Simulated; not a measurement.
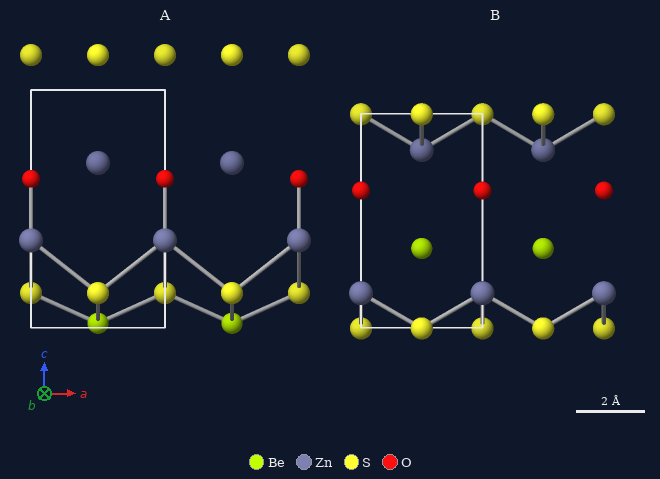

Two geometries of a crystal of BeZn2S2O (a generated structure, set up in P4mm) (coarse preliminary run), drawn at one scale. One is the start of a relaxation, the other its converged end. Style: ball-and-stick. Shown: the cell of the calculation, repeated 2 × 1 × 1 with one cell outlined, along the b axis.

The calculation used DFT PBE, scalar-relativistic, plane waves, PAW. (plane-wave cutoff 420 eV; k-point mesh 6 × 6 × 4; occupations gaussian; smearing width 0.1 eV; no spin polarisation; cell and atoms relaxed; force threshold 0.04 eV/Å; at most 70 steps)

### Which of the two is the end point?

Structure A is the relaxed one. Over 23 accepted moves (26 points after the start) the energy falls by 1658 meV per atom. The largest force component goes from 7.9 to 0.0022 eV/Å. The pressure goes from 46.18 to 0.00 GPa. The line search rejected the trial step at point 17 of the run, counted from 0. At 2 points the geometry stayed and the basis and grid were re-selected for the new cell (energy shift of 18.0 meV per atom at most each time). The largest move relative to the cell is that of the Be atom, 2.47 Å along −c. By element the largest moves are Be 2.47 Å, Zn 1.45 Å, S 1.05 Å, O 0.11 Å. The drawn cell changes as follows: a = b 3.586 → 3.956 Å (+10.3 %), c 6.324 → 7.027 Å (+11.1 %); the volume changes by +35.2 %. Some distances before and after: S–Zn 2.081 → 3.750 Å, O–Zn 3.032 → 1.814 Å, Be–S 2.965 → 2.171 Å, S–Zn 2.073 → 2.517 Å. New near contacts form: Be–S (2.96 → 2.17 Å), O–Zn (3.03 → 1.81 Å). Near contacts open: S–Zn (2.08 → 3.75 Å). Bond angles that change, for instance: S–Zn–S 119.8° → 103.6°, Zn–S–Zn 119.8° → 103.6°, S–Zn–S 75.4° → 67.5°. The space group stays P4mm (No. 99).

Run time: the PBE cell relaxation behind this (6 atoms in its input) took 5.7 min (wall time) on one thread of Intel Xeon at 2.7 GHz, with a peak memory of 0.42 GiB. Command: `dft run input.yaml --threads 1 --pin off --max-ram 2560MiB --backend cpu --events-out ev --progress --plain --runs-dir out`. The host was shared, and the program was a development build.
